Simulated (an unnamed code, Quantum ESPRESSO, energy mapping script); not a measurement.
## CrSe2 in the CdI2 structure: do two plane-wave codes agree on exchange?

The same magnetic orders of CrSe2 in the CdI2 structure were run in two programs at one level. How far do energies, moments and couplings agree?

Main program and level: Quantum ESPRESSO 7.5; PBE with U = 3.85 eV on Cr d, ortho-atomic projectors; plane waves, U on orthogonalised atomic orbitals unless named otherwise, collinear spin, no spin–orbit coupling.

## Step 1: The starting structure

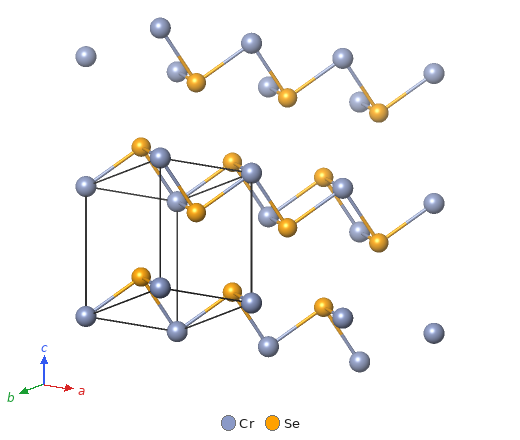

Start, viewed from a free direction; chromium light blue, selenium orange. 3×1×2 cells are drawn. Bonds to atoms that aren't drawn are left out. Some periodic images of atoms are drawn too.

This cell was built for the study (CdI2 prototype, lattice guessed from radii), not taken from an experiment; the compound need not form in this structure.

The cell was relaxed beforehand in the unnamed code under PBEsol with U = 3.68 eV on Cr d, ortho-atomic projectors, D3(BJ) dispersion, from parallel moments.

## Step 2: The lowest order in Quantum ESPRESSO

The potential files are GBRV's for PBE; pw.x takes the functional from them.

pw.in

```
&control
  calculation = 'scf'
  prefix = 'pw'
  outdir = './tmp/'
  pseudo_dir = './pseudo/'
  verbosity = 'low'
/
&system
  ibrav = 0
  nat = 6
  ntyp = 3
  ecutwfc = 45
  ecutrho = 360
  nbnd = 38
  occupations = 'smearing'
  smearing = 'fd'
  degauss = 0.00367493
  nspin = 2
  starting_magnetization(1) = 0.2143
  starting_magnetization(2) = -0.2143
/
&electrons
  conv_thr = 1.5e-08
  electron_maxstep = 120
  mixing_beta = 0.3
  mixing_mode = 'plain'
/
ATOMIC_SPECIES
  Cr1 51.9961 Cr.upf
  Cr2 51.9961 Cr.upf
  Se 78.9710 Se.upf
CELL_PARAMETERS angstrom
  3.52805220 0.00000000 0.00000000
  -1.76402610 3.05538283 0.00000000
  0.00000000 0.00000000 10.61664873
ATOMIC_POSITIONS crystal
  Cr1 0.00000000 0.00000000 0.00000000
  Cr2 0.00000000 0.00000000 0.50000000
  Se 0.33333333 0.66666667 0.13470261
  Se 0.33333333 0.66666667 0.63470261
  Se 0.66666667 0.33333333 0.36529739
  Se 0.66666667 0.33333333 0.86529739
K_POINTS automatic
  10 10 3 0 0 0
HUBBARD {ortho-atomic}
U Cr1-3d 3.85
U Cr2-3d 3.85
```

Started as:

```console
> OMP_NUM_THREADS=1 mpirun -n 4 pw.x -nk 4 -in pw.in > pw.out
```

Numbers of over 12 decimals in the logs are rounded to 6 here.

The log of the run:

```text
Program PWSCF v.7.5 starts
[...]
unit-cell volume          =     772.2976 (a.u.)^3
     number of atoms/cell      =            6
[...]
number of electrons       =        52.00
     number of Kohn-Sham states=           38
     kinetic-energy cutoff     =      45.0000  Ry
     charge density cutoff     =     360.0000  Ry
     scf convergence threshold =      1.5E-08
[...]
xc contribution           =    -164.24150421 Ry
     ewald contribution        =    -259.93878696 Ry
     Hubbard energy            =       0.29829915 Ry
     total magnetization       =     0.00 Bohr mag/cell
     absolute magnetization    =     8.32 Bohr mag/cell
     convergence has been achieved in  15 iterations
=------------------------------------------------------------------------------=
   JOB DONE.
=------------------------------------------------------------------------------=
[key lines of the parts left out:]
!    total energy              =    -525.22697486 Ry
the Fermi energy is     8.9037 ev
```

## Step 3: The same order in the unnamed code

The unnamed code runs on its own PAW potentials, with the same kind of projectors and the same U. Its orders start from carried occupation matrices.

input.yaml

```yaml
crystal:
  lattice:
    - [3.528052202, 0.0, 0.0]
    - [-1.764026101, 3.055382832, 0.0]
    - [0.0, 0.0, 10.616648732]
  atoms:
    - { symbol: Cr, position: [0.0, 0.0, 0.0], spin: 3.0 }
    - { symbol: Cr, position: [0.0, 0.0, 0.5], spin: -3.0 }
    - { symbol: Se, position: [0.333333333, 0.666666667, 0.13470261] }
    - { symbol: Se, position: [0.333333333, 0.666666667, 0.63470261] }
    - { symbol: Se, position: [0.666666667, 0.333333333, 0.36529739] }
    - { symbol: Se, position: [0.666666667, 0.333333333, 0.86529739] }
magnetization:
  spin_polarized: true
kpoints:
  mp_grid: { grid: [10, 10, 3] }
hamiltonian:
  xc: pbe
  hubbard:
    sites:
      - { species: Cr, l: d, u_eff: 3.85 }
      - { site: 0, l: d, u_eff: 3.85, starting_ns: [{ spin: up, occupation_matrix: cr1_major }, { spin: down, occupation_matrix: cr1_minor }] }
      - { site: 1, l: d, u_eff: 3.85, starting_ns: [{ spin: up, occupation_matrix: cr1_minor }, { spin: down, occupation_matrix: cr1_major }] }
    projectors: ortho-atomic
    occupation_matrices:
      cr1_major:
        matrix:
          - [0.97, 0.0, 0.0, 0.0, 0.0]
          - [0.0, 0.715, 0.0, 0.0, -0.166]
          - [0.0, 0.0, 0.715, -0.166, 0.0]
          - [0.0, 0.0, -0.166, 0.861, 0.0]
          - [0.0, -0.166, 0.0, 0.0, 0.861]
      cr1_minor:
        matrix:
          - [0.063, 0.0, 0.0, 0.0, 0.0]
          - [0.0, 0.203, 0.0, 0.0, 0.097]
          - [0.0, 0.0, 0.203, 0.097, 0.0]
          - [0.0, 0.0, 0.097, 0.134, 0.0]
          - [0.0, 0.097, 0.0, 0.0, 0.134]
scf:
  occupations: { method: fermi_dirac, width: 0.05 }
output:
  eigenvalues: true
```

Started as:

```console
> dft run input.yaml --threads 4 --pin off --max-ram 14336MiB --backend cpu --events-out ev --progress --plain --runs-dir out
```

The log of the run:

```text
Engine: dft, aarch64-unknown-linux-gnu
Pseudopotentials: kind: paw
Pseudopotential: Cr, paw, valence charge 14, recommended cutoff 420 eV (normal), Cr.paw
Pseudopotential: Se, paw, valence charge 16, recommended cutoff 420 eV (normal), Se.paw
Functional definition: PBE
  parameter kappa = 0.804
  parameter beta = 0.066725
  exchange = pbe_x(kappa = kappa, mu = beta*pi^2/3)
[...]
k-point 1 ↑: bands = [... 42 lower, 11.2118, 11.2118, 11.6712, 11.6712, 11.9210, 13.7378, 13.7378, 14.4112, ... 9 higher]
  k-point 2 ↑: bands = [... 42 lower, 10.6892, 10.9671, 11.3829, 11.6081, 12.1673, 13.4369, 13.6419, 14.3819, ... 9 higher]
  k-point 35 ↓: bands = [... 42 lower, 8.8565, 9.0808, 9.2179, 9.9483, 10.4295, 12.7987, 12.9697, 14.9816, ... 9 higher]
Occupation matrices written to <dir>
[key lines of the parts left out:]
SCF converged after 13 iterations
Magnetization: 0.0000 μB (46.0000 up, 46.0000 down)
Free energy (F): -28629.240855 eV
Fermi energy:    10.918151 eV
```

Run time: 4 s. Hardware: 4 threads; peak memory 0.73 GiB; 15 s of CPU time.

## Step 4: Side by side

Energies from the parallel order of the same cell, in meV a magnetic atom:

| order | QE | unnamed code | difference | largest moment, QE (μB) | largest moment, the unnamed code (μB) |
| --- | --- | --- | --- | --- | --- |
| compensated +− in cell A | 59.07 | 59.22 | 0.16 | 3.02 | 2.99 |
| compensated +− in cell B | -21.24 | -23.55 | -2.31 | 3.11 | 3.10 |
| uncompensated ++− in cell C | 78.44 | 81.89 | 3.46 | 3.00 | 2.97 |
| compensated +− in cell D | 78.11 | 80.33 | 2.22 | 3.00 | 2.97 |

Couplings fitted to these energies (E = −Σ J e·e over ordered pairs):

| pair | distance (Å) | J, QE (meV) | J, the unnamed code (meV) |
| --- | --- | --- | --- |
| Cr–Cr | 3.53 | 9.80 | 10.2 |
| Cr–Cr | 5.31 | -1.95 | -2.17 |
| Cr–Cr | 6.11 | -0.743 | -0.973 |

These orders cannot tell some unfitted shells from fitted ones: the value at 3.53 Å holds J(3.53) + J(7.06) + 2 J(8.83), the value at 5.31 Å holds J(5.31) + 6 J(8.83) and the value at 6.11 Å holds J(6.11) − J(7.06) − 2 J(8.83); other unfitted shells add to the values wholly or in part.

Adding the shell at 6.37 Å gives 12, 2.2, -2.4 and -1.3 meV, an exact solve that tests nothing.

Limits of this fit: it misses the energies by up to 13 meV, so no temperature is drawn.

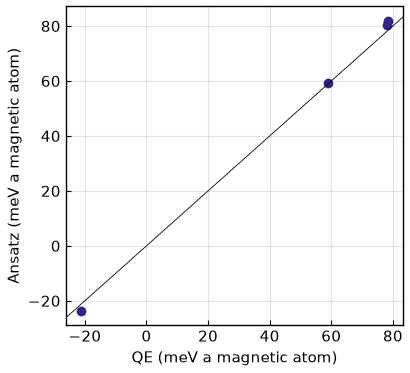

Energies of the orders in the two programs; the line marks agreement.

## Step 5: Results

| Item | Value |
| --- | --- |
| largest difference in energy | 3.46 meV |
| scale of the energies | 78.4 meV |
| CPU time of the finished orders, the unnamed code | 9.1 min |

In words: The programs differ by 3.46 meV at most, 4.4 % of the largest energy, and rank the opposed orders alike. The lowest order is compensated +− in cell B in both. Program and potentials change together here, so the difference cannot be laid on either alone. Moments are counted in each program's own spheres or projectors. The fits miss the energies by up to 13 and 15 meV, so couplings that add less than that to an energy are not resolved. The cell was built from a prototype and relaxed; a distortion that needs a larger cell, or another structure that the compound may prefer, is not captured.

[Logs and program files are shortened in this print: banners, set-up blocks, solver, clock and traceback lines can be left out without a mark of their own.]

[Logs are printed without paths, hosts, clocks, repeated set-up lines and the standing remarks that a program may print on its own settings, such as how far it seeks lower states.]

[Hosts, paths, dates, database ids (printed as entryN), source tags and the programs' standing remarks are cut or masked in the printed files.]

[Where a cell is said to come from a database of computed structures, the database is the Materials Project.]
